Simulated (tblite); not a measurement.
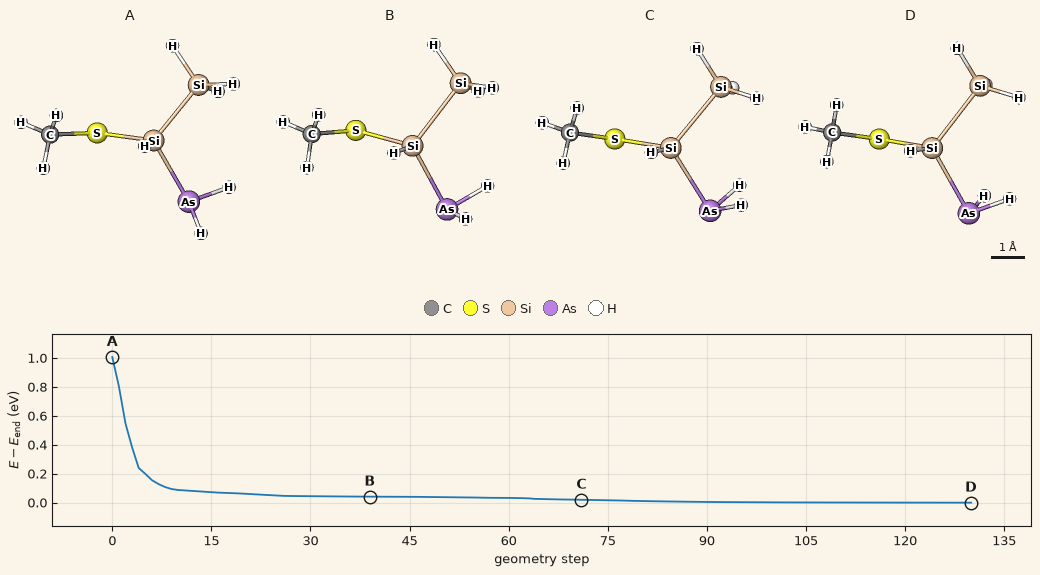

Frames of a relaxation of CH$_{9}$AsSSi$_{2}$ (charge +1, multiplicity 2), marked on the history of the run. Style: ball-and-stick. Shown face on.

Theory: GFN2-xTB geometry optimisation, gas phase in tblite 0.8.0. 

What happens along the run?

Answer. The energy falls by 1.007 eV in 130 geometry steps. The atom that moves furthest after the best rigid fit is an H atom (1.40 Å). Largest moves by element: H 1.40 Å, As 0.49 Å, Si 0.27 Å, S 0.22 Å, C 0.13 Å. Among the contacts that change: Si–Si 2.246 → 2.471 Å, As–Si 2.320 → 2.390 Å, As–H 1.562 → 1.498 Å, S–Si 2.120 → 2.163 Å. Bond angles that change, for instance: H–As–H 111.8° → 90.6°, Si–As–H 112.6° → 92.3°, Si–As–H 108.5° → 93.0°. Among other motions, groups turn about Si–Si by about 30°. From step 0 to 39: an H atom moves most (0.47 Å), energy −0.965 eV. From step 39 to 71: an H atom moves most (0.65 Å), energy −0.022 eV. From step 71 to 130: an H atom moves most (0.59 Å), energy −0.020 eV.

```csv
step,"E − E(0), eV"
0,0.0000
1,-0.2025
2,-0.4593
3,-0.6244
4,-0.7672
5,-0.8074
6,-0.8512
7,-0.8781
8,-0.8988
9,-0.9128
10,-0.9191
16,-0.9372
23,-0.9526
29,-0.9615
35,-0.9640
42,-0.9656
48,-0.9674
54,-0.9702
61,-0.9743
67,-0.9839
73,-0.9880
79,-0.9944
86,-0.9995
92,-1.0027
98,-1.0046
105,-1.0053
111,-1.0057
117,-1.0063
124,-1.0066
130,-1.0068
```

Time and hardware: the GFN2-xTB geometry optimisation behind this (14 atoms in its input) took 0.89 s (wall time) on one thread of Arm Neoverse V2, with a peak memory of 0.17 GiB. The host was shared with other jobs.
